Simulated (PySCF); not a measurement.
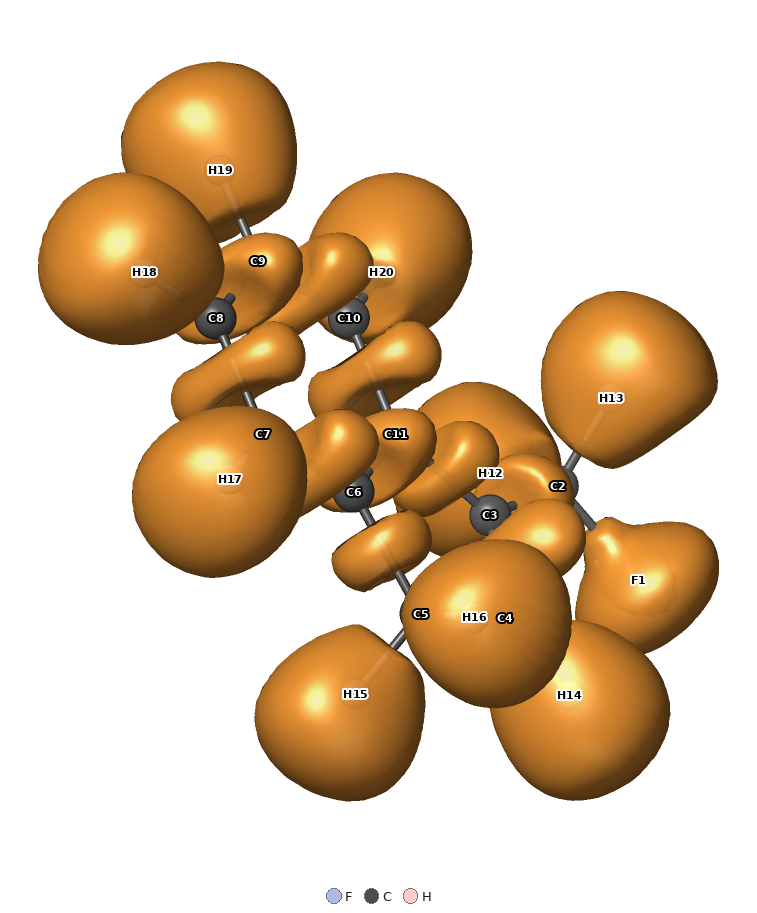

Figure. C$_{10}$H$_{9}$F (SMILES FCC1=CCc2ccccc21). Isosurface of the ELF at 0.75 (orange), seen at an oblique angle. Only the valence region is drawn (cores and ρ < 0.01 e/Å³ removed).

Geometry: PBE0-D3(BJ)/def2-SVP.

These are results of PBE0/pcSseg-1, SCF density, gas phase, non-relativistic in PySCF, not measurements.

The calculation's input:

```
{"job": {"kind": "nmr", "xc": "PBE0", "basis": "pcSseg-1"}, "charge": 0, "multiplicity": 1}
F     -3.670253     0.771859    -0.455348
C     -2.480393     1.441730    -0.549231
C     -1.328021     0.501926    -0.517155
C     -1.389464    -0.842666    -0.424488
C     -0.014683    -1.440191    -0.424865
C      0.878775    -0.237710    -0.531114
C      2.262024    -0.136878    -0.576272
C      2.845329     1.130366    -0.677385
C      2.050961     2.277741    -0.732533
C      0.658745     2.183994    -0.687066
C      0.076100     0.919992    -0.586073
H     -2.410719     2.163695     0.285641
H     -2.473220     2.025074    -1.488804
H     -2.312164    -1.418909    -0.358181
H      0.184347    -2.024233     0.491970
H      0.131611    -2.139309    -1.268299
H      2.889978    -1.030803    -0.533729
H      3.933308     1.224316    -0.713978
H      2.525131     3.259018    -0.811737
H      0.045914     3.088027    -0.730200
```

Command:

```sh
OMP_NUM_THREADS=1 python probes_run.py task.json out
```

What do the ELF domains correspond to?

At this value the surface marks out eleven regions between bonded C–C atoms (shared pairs), nine regions around hydrogen nuclei and one region on F in which the atom's valence shell and bonds are merged. Profiles from the grid: C–C (1.35 Å): the ELF peaks at about 0.95 between the atoms, as expected for a covalent bond. C–F (1.37 Å): the ELF peaks at about 0.85 between the atoms: a polar covalent bond.

Run time: the PBE0/pcSseg-1 NMR shielding run behind this (20 atoms in its input) took 62 s on one thread of Arm Neoverse V2, with a peak memory of 1.2 GiB. The host was shared with other jobs, which can slow a run.
